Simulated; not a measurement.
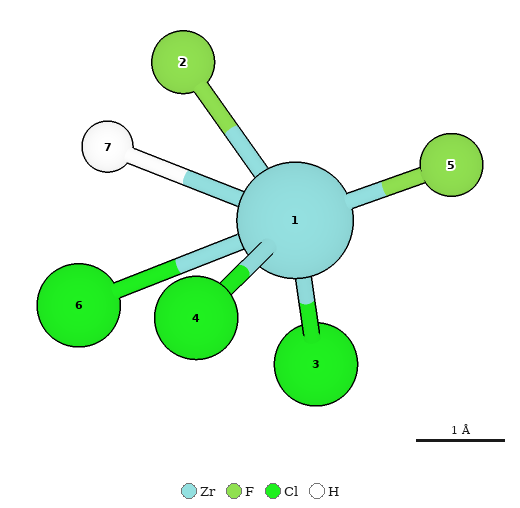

Fig. 1: The starting structure (ball-and-stick view, seen at a tilt; atoms are numbered from 1 in the order of the input). Sticks mark near contacts. Bond lengths as drawn: Cl–Zr 2.52 to 2.82 Å, F–Zr 1.98 to 2.33 Å and H–Zr 2.50 Å.

Run report: ZrHCl3F2, geometry relaxation (part 1 of 2)

The run: geometry relaxation of ZrHCl3F2. Method and program: RKS CAM-B3LYP/def2-SVP.

The input holds or restrains some coordinates. It belongs to a series of runs on one base structure; here: pulled along the bonds that form and break, towards end B. Figures and captions count atoms from 1; the log counts them from 0 in places.

Output:
```
The last accepted step is kept in [file] (removed where the run ends without a failure and the disk answers)
Engine: dft, aarch64-unknown-linux-gnu
Functional definition: CAM-B3LYP
  parameter alpha = 0.19
  parameter beta = 0.46
  parameter omega = 0.33/bohr
  parameter ac = 0.81
  exchange = (1 - alpha - beta)*b88_x + beta*b88_x_sr(omega) + alpha*exact_x + beta*exact_x_lr(omega)
  correlation = (1 - ac)*vwn5_c + ac*lyp_c
1197 factors; integrals over basis functions are off by at most 2.9e-4 eV
350 factors; integrals over basis functions are off by at most 8.4e-7 eV
mean field evaluation 1: about -44279.9087 eV, gradient 5.6e1 eV
mean field evaluation 2: about -44234.8374 eV, gradient 1.7e2 eV
mean field evaluation 4: about -44287.2608 eV, gradient 7.7e0 eV
mean field evaluation 8: about -44287.4198 eV, gradient 4.0e-1 eV
mean field evaluation 16: about -44287.4204 eV, gradient 1.8e-4 eV
mean field -44287.42035158 eV, -1627.5326788289 hartree, gradient 3.8e-5 eV, S^2 0.000000; 0 other end points of the search recorded, 0 dependent functions left out
the calculation of the forces begins
reference -44287.42051720 eV, -1627.5326849153 hartree; 41, 41 occupied and 77, 77 virtual orbitals, 1197 factors
relax step   1: F+E_penalty+E_count = -44287.42035158 eV  Δ(F+E_penalty+E_count) = +0.000e0 eV  max|allowed force component| = 2.820e0 eV/Å  E_restraint = 22.46402467 eV  max|allowed force component, restraints' pulls added| = 2.359e1 eV/Å  Δτ_max = 0.0000 Å  (34 SCF iters, accepted)
  distance Zr 0 - Cl 5 = 2.8199 Å
  distance H 6 - F 1 = 1.3251 Å
  distance Zr 0 - F 1 = 2.3300 Å
  distance H 6 - Cl 5 = 1.8482 Å
these checks for a lower state are left out or cut short: starts, cluster_reference, orbital_swaps, neighbouring_geometries, increment
1197 factors; integrals over basis functions are off by at most 5.7e-4 eV
350 factors; integrals over basis functions are off by at most 1.0e-6 eV
mean field -44287.56737023 eV, -1627.5380816645 hartree, gradient 1.6e-5 eV, S^2 0.000000; 0 other end points of the search recorded, 0 dependent functions left out
[... from here on the field's lines of each further geometry are left out, up to the last ...]
relax step   2: F+E_penalty+E_count = -44287.56737023 eV  Δ(F+E_penalty+E_count) = -1.470e-1 eV  max|allowed force component| = 2.941e0 eV/Å  E_restraint = 8.60979871 eV  max|allowed force component, restraints' pulls added| = 1.524e1 eV/Å  Δτ_max = 0.1941 Å  (42 SCF iters, accepted)
relax step   3: F+E_penalty+E_count = -44287.82495924 eV  Δ(F+E_penalty+E_count) = -2.576e-1 eV  max|allowed force component| = 2.197e0 eV/Å  E_restraint = 1.97758270 eV  max|allowed force component, restraints' pulls added| = 7.153e0 eV/Å  Δτ_max = 0.1930 Å  (43 SCF iters, accepted)
relax step   4: F+E_penalty+E_count = -44288.41763288 eV  Δ(F+E_penalty+E_count) = -5.927e-1 eV  max|allowed force component| = 1.446e0 eV/Å  E_restraint = 0.10332862 eV  max|allowed force component, restraints' pulls added| = 1.484e0 eV/Å  Δτ_max = 0.1938 Å  (42 SCF iters, accepted)
relax step   5: F+E_penalty+E_count = -44289.01659760 eV  Δ(F+E_penalty+E_count) = -5.990e-1 eV  max|allowed force component| = 1.216e0 eV/Å  E_restraint = 0.04318541 eV  max|allowed force component, restraints' pulls added| = 2.378e0 eV/Å  Δτ_max = 0.1949 Å  (40 SCF iters, accepted)
relax step   6: F+E_penalty+E_count = -44289.44992620 eV  Δ(F+E_penalty+E_count) = -4.333e-1 eV  max|allowed force component| = 1.159e0 eV/Å  E_restraint = 0.02687240 eV  max|allowed force component, restraints' pulls added| = 1.411e0 eV/Å  Δτ_max = 0.1970 Å  (39 SCF iters, accepted)
relax step   7: F+E_penalty+E_count = -44289.70019231 eV  Δ(F+E_penalty+E_count) = -2.503e-1 eV  max|allowed force component| = 1.036e0 eV/Å  E_restraint = 0.02349738 eV  max|allowed force component, restraints' pulls added| = 8.155e-1 eV/Å  Δτ_max = 0.1999 Å  (33 SCF iters, accepted)
relax step   8: F+E_penalty+E_count = -44289.87175687 eV  Δ(F+E_penalty+E_count) = -1.716e-1 eV  max|allowed force component| = 9.572e-1 eV/Å  E_restraint = 0.02205563 eV  max|allowed force component, restraints' pulls added| = 3.264e-1 eV/Å  Δτ_max = 0.1999 Å  (33 SCF iters, accepted)
relax step   9: F+E_penalty+E_count = -44289.93310164 eV  Δ(F+E_penalty+E_count) = -6.134e-2 eV  max|allowed force component| = 1.089e0 eV/Å  E_restraint = 0.02308311 eV  max|allowed force component, restraints' pulls added| = 2.468e-1 eV/Å  Δτ_max = 0.1949 Å  (34 SCF iters, accepted)
relax step  10: F+E_penalty+E_count = -44289.94617580 eV  Δ(F+E_penalty+E_count) = -1.307e-2 eV  max|allowed force component| = 1.008e0 eV/Å  E_restraint = 0.02633076 eV  max|allowed force component, restraints' pulls added| = 7.437e-2 eV/Å  Δτ_max = 0.0824 Å  (33 SCF iters, accepted)
relax step  11: F+E_penalty+E_count = -44289.92546020 eV  Δ(F+E_penalty+E_count) = +2.072e-2 eV  max|allowed force component| = 1.022e0 eV/Å  E_restraint = 0.04625959 eV  max|allowed force component, restraints' pulls added| = 1.773e0 eV/Å  Δτ_max = 0.1645 Å  (33 SCF iters, rejected (line search))
relax step  12: F+E_penalty+E_count = -44289.94874723 eV  Δ(F+E_penalty+E_count) = -2.571e-3 eV  max|allowed force component| = 1.001e0 eV/Å  E_restraint = 0.02759107 eV  max|allowed force component, restraints' pulls added| = 4.227e-1 eV/Å  Δτ_max = 0.0797 Å  (34 SCF iters, accepted)
relax step  13: F+E_penalty+E_count = -44289.96074689 eV  Δ(F+E_penalty+E_count) = -1.200e-2 eV  max|allowed force component| = 9.740e-1 eV/Å  E_restraint = 0.02633772 eV  max|allowed force component, restraints' pulls added| = 2.700e-1 eV/Å  Δτ_max = 0.1000 Å  (33 SCF iters, accepted)
relax step  14: F+E_penalty+E_count = -44289.97154610 eV  Δ(F+E_penalty+E_count) = -1.080e-2 eV  max|allowed force component| = 8.573e-1 eV/Å  E_restraint = 0.02598794 eV  max|allowed force component, restraints' pulls added| = 4.328e-1 eV/Å  Δτ_max = 0.1142 Å  (34 SCF iters, accepted)
relax step  15: F+E_penalty+E_count = -44290.00275271 eV  Δ(F+E_penalty+E_count) = -3.121e-2 eV  max|allowed force component| = 9.417e-1 eV/Å  E_restraint = 0.03187050 eV  max|allowed force component, restraints' pulls added| = 9.154e-1 eV/Å  Δτ_max = 0.1933 Å  (34 SCF iters, accepted)
relax step  16: F+E_penalty+E_count = -44290.01146126 eV  Δ(F+E_penalty+E_count) = -8.709e-3 eV  max|allowed force component| = 1.648e0 eV/Å  E_restraint = 0.07657517 eV  max|allowed force component, restraints' pulls added| = 3.205e0 eV/Å  Δτ_max = 0.1955 Å  (33 SCF iters, rejected (line search))
relax step  17: F+E_penalty+E_count = -44290.03747793 eV  Δ(F+E_penalty+E_count) = -3.473e-2 eV  max|allowed force component| = 1.064e0 eV/Å  E_restraint = 0.02780274 eV  max|allowed force component, restraints' pulls added| = 5.300e-1 eV/Å  Δτ_max = 0.0978 Å  (33 SCF iters, accepted)
relax step  18: F+E_penalty+E_count = -44290.06266355 eV  Δ(F+E_penalty+E_count) = -2.519e-2 eV  max|allowed force component| = 1.134e0 eV/Å  E_restraint = 0.02781685 eV  max|allowed force component, restraints' pulls added| = 3.114e-1 eV/Å  Δτ_max = 0.1000 Å  (33 SCF iters, accepted)
the calculation of the forces begins
reference -44290.08783198 eV, -1627.6307069256 hartree; 41, 41 occupied and 77, 77 virtual orbitals, 1197 factors
relax step  19: F+E_penalty+E_count = -44290.08766514 eV  Δ(F+E_penalty+E_count) = -2.500e-2 eV  max|allowed force component| = 1.226e0 eV/Å  E_restraint = 0.02950094 eV  max|allowed force component, restraints' pulls added| = 1.160e-1 eV/Å  Δτ_max = 0.1500 Å  (33 SCF iters, accepted)
  distance Zr 0 - Cl 5 = 2.4779 Å
  distance H 6 - F 1 = 0.9282 Å
  distance Zr 0 - F 1 = 3.1687 Å
  distance H 6 - Cl 5 = 2.5709 Å
1197 factors; integrals over basis functions are off by at most 8.0e-4 eV
350 factors; integrals over basis functions are off by at most 1.6e-6 eV
mean field evaluation 160: about -44290.0875 eV, gradient 2.6e-1 eV
```

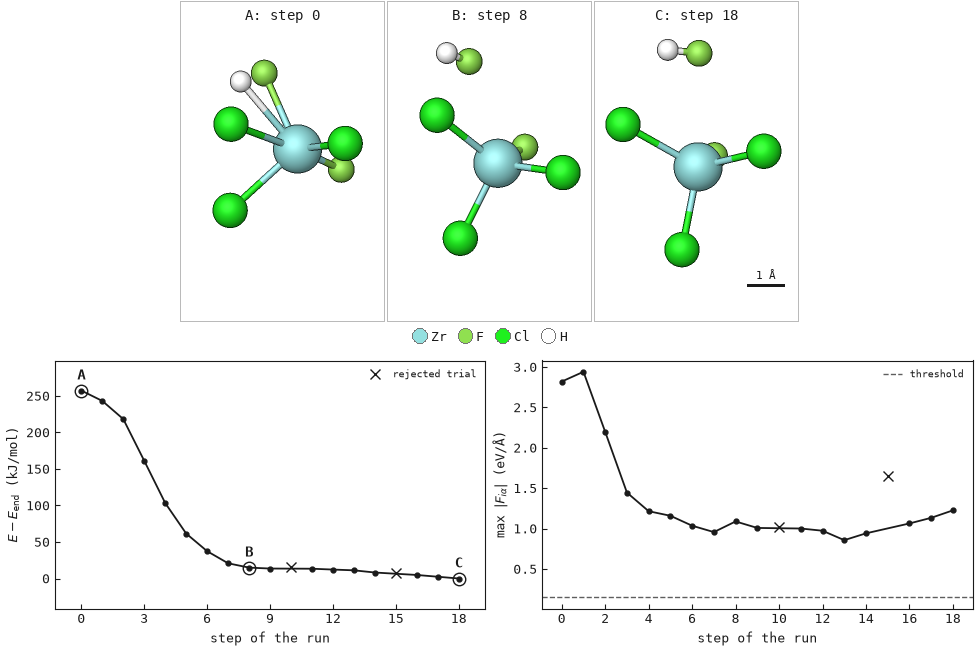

Fig. 2: Frames of the restrained relaxation (ball-and-stick view, seen at a tilt) above the curves, on which the letters mark them (the first geometry is step 0 here and step 1 in the log).

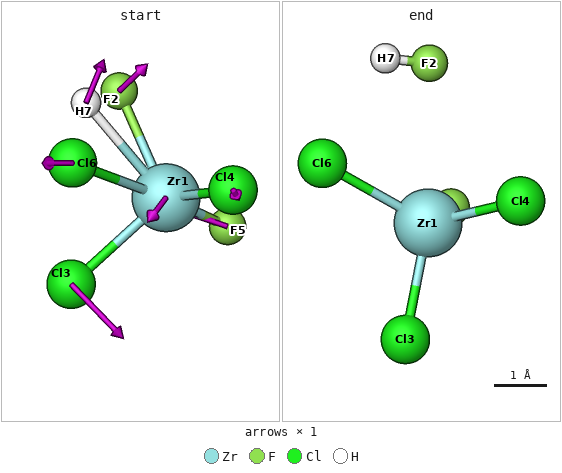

Fig. 3: Before (left) and after (right) the restrained relaxation, at one scale (ball-and-stick view, seen at a tilt). The pink arrows give the displacements, at true length. The atom that moves furthest after the best rigid fit is Cl3 (1.54 Å). By element the largest moves are Cl 1.54 Å, F 1.20 Å, H 1.01 Å, Zr 0.79 Å. Among the contacts that change: Zr1–F2 2.330 → 3.169 Å, Zr1–H7 2.505 → 3.328 Å, F2–H7 1.325 → 0.928 Å, Zr1–Cl6 2.820 → 2.478 Å. New bonds form: F2–H7 (1.33 → 0.93 Å). Bonds break: Zr1–F2 (2.33 → 3.17 Å). Among the angles that change: F5–Zr1–Cl6 176.5° → 113.7°, Cl4–Zr1–Cl6 72.9° → 112.6°, Cl3–Zr1–Cl6 67.1° → 106.7°. Over 18 geometry steps the energy falls by 257.4 kJ/mol. The largest force component goes from 2.8 to 1.2 eV/Å. The line search rejected the trial steps at points 10, 15 (counted from 0) and went back. (Atoms are counted from 1 in the order of the input.)

```
mean field -44290.08766514 eV, -1627.6307007942 hartree, gradient 2.2e-5 eV, S^2 0.000000; 1 other end points of the search recorded, 0 dependent functions left out
the calculation of the forces begins
reference -44290.08783198 eV, -1627.6307069256 hartree; 41, 41 occupied and 77, 77 virtual orbitals, 1197 factors
Total energy: -44290.08783198 eV, -1627.6307069256 hartree
Atom 0 at     0.550963     0.390127    -0.398909 Å, force     0.584620     0.632611     1.226174 eV/Å
Atom 1 at    -0.696413     0.483090     2.512471 Å, force    -0.004010    -0.073002    -0.391069 eV/Å
Atom 2 at     1.860916     0.088773    -2.290871 Å, force    -0.013099     0.021391    -0.004842 eV/Å
Atom 3 at    -1.326914     1.605045    -1.035189 Å, force     0.005685    -0.004437     0.004289 eV/Å
Atom 4 at     0.081277    -1.342681     0.134208 Å, force     0.010930    -0.029212    -0.012605 eV/Å
Atom 5 at     1.950287     1.597175     1.251849 Å, force    -0.772702    -0.658512    -0.810487 eV/Å
Atom 6 at     0.039983     0.941671     2.842641 Å, force     0.188576     0.111162    -0.011460 eV/Å
Dipole moment:     0.093095     0.088022     0.127268 e Å
```

Trajectory as extended XYZ (Å, eV, eV/Å), 19 frames, from step=1 to step=19:
```
7
Properties=species:S:1:pos:R:3:forces:R:3 step=1 energy=-44287.42035
Zr    0.0000    0.0000    0.0000    1.0988   1.6611  -0.2947
F     0.0000    0.0000    2.3300    1.1946   1.7917  -2.8203
Cl    2.3764    0.0000   -0.8392   -2.2980  -1.2246   0.0639
Cl   -1.1869    2.0563   -0.8392    0.5254  -2.4427   0.4547
F    -0.9326   -1.6157   -0.6593    1.1919   2.0569   0.9627
Cl    1.4789    2.2303    0.8892   -1.5474  -1.6084   2.4627
H     0.7243    1.0923    2.1347   -0.1654  -0.2340  -0.8290
7
Properties=species:S:1:pos:R:3:forces:R:3 step=2 energy=-44287.56737
Zr    0.0578    0.0858   -0.1643    0.8358   1.2416   0.4072
F     0.0309    0.0465    2.4872    1.9596   2.9413  -2.6283
Cl    2.3541   -0.0170   -0.8435   -1.3448  -1.3041  -0.5676
Cl   -1.1840    2.0308   -0.8378    0.0554  -1.6655  -0.1420
F    -0.9145   -1.5846   -0.6478    1.2144   2.0701   0.7488
Cl    1.4785    2.2403    0.7773   -1.2913  -1.1555   1.5993
H     0.6373    0.9614    2.2450   -1.4292  -2.1280   0.5826
7
Properties=species:S:1:pos:R:3:forces:R:3 step=3 energy=-44287.82496
Zr    0.1124    0.1684   -0.2917    0.1867   0.2663   0.8527
F     0.0612    0.0923    2.6085   -0.4204  -0.6533  -1.1179
Cl    2.3437   -0.0431   -0.8641   -0.1110  -1.3663  -1.0527
Cl   -1.1904    2.0113   -0.8498   -0.5711  -0.6845  -0.6237
F    -0.8903   -1.5437   -0.6360    1.2984   2.1975   0.6529
Cl    1.4641    2.2359    0.6739   -1.0818  -0.8467   1.2094
H     0.5593    0.8423    2.3753    0.6992   1.0870   0.0794
7
Properties=species:S:1:pos:R:3:forces:R:3 step=4 energy=-44288.41763
Zr    0.1761    0.2607   -0.3869    0.3577   0.5445   1.0744
F     0.0438    0.0632    2.7136   -0.7460  -1.1516  -0.7184
Cl    2.3670   -0.1678   -0.9877    0.0703  -0.8012  -0.8871
Cl   -1.2686    1.9822   -0.9411   -0.5802  -0.2793  -0.7418
F    -0.8083   -1.4061   -0.5977    0.6615   1.1074   0.4486
Cl    1.4085    2.2179    0.6499   -0.6940  -0.8662   0.8916
H     0.5416    0.8130    2.5661    0.9307   1.4463  -0.0673
7
Properties=species:S:1:pos:R:3:forces:R:3 step=5 energy=-44289.01660
Zr    0.2264    0.3437   -0.4253    0.6066   0.9026   1.0784
F     0.0215    0.0226    2.7089    0.8067   1.2156  -0.7171
Cl    2.3581   -0.2740   -1.1508   -0.2555  -0.2278  -0.5783
Cl   -1.3521    1.9289   -1.0931   -0.0499  -0.2900  -0.5283
F    -0.7417   -1.2968   -0.5162    0.2555   0.4247   0.4135
Cl    1.3993    2.2115    0.7634   -0.6862  -1.0204   0.3726
H     0.5485    0.8272    2.7293   -0.6772  -1.0047  -0.0409
```

Run time: the CAM-B3LYP/def2-SVP relaxation behind this (7 atoms in its input) needed 93 s on 4 threads of Arm Neoverse N1, with a peak memory of 0.38 GiB. Command: `dft run input.yaml --threads 4 --pin off --max-ram 5120MiB --backend cpu --events-out ev --progress --plain --runs-dir out`. The host was shared with other jobs. The program was a development build.
